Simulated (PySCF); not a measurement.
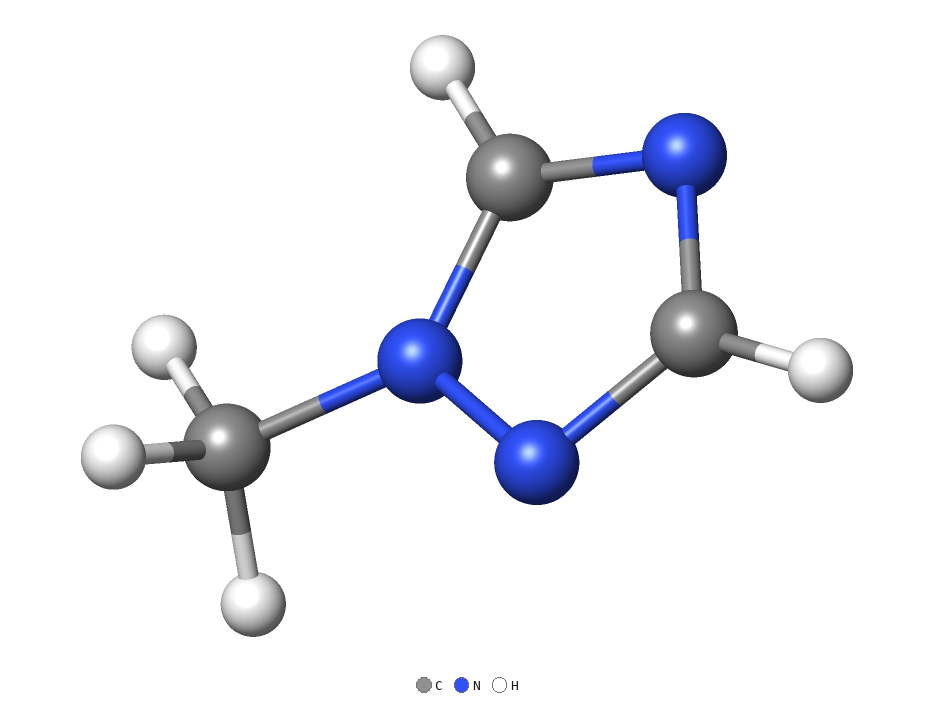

(Drawn from a calculation with PySCF.)

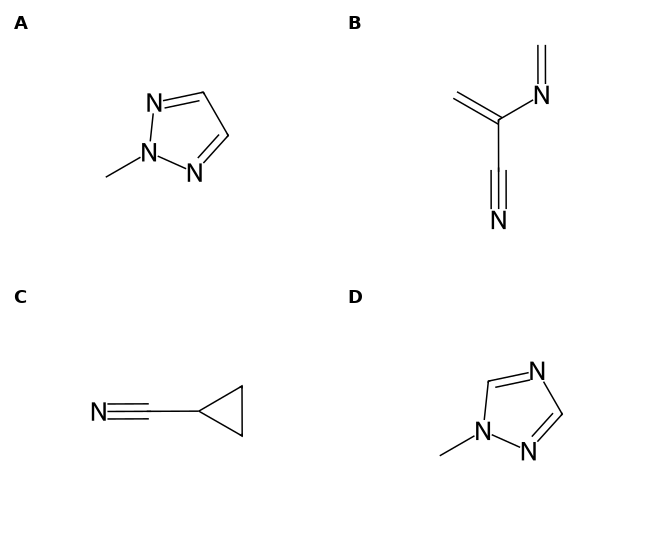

### The first picture shows one of the molecules drawn in the second. Which?

D, `Cn1cncn1`.

Run times: 4 timed runs behind this (inputs of 10 to 11 atoms) needed 14 to 27 s of wall time each, on one thread (processor not recorded).
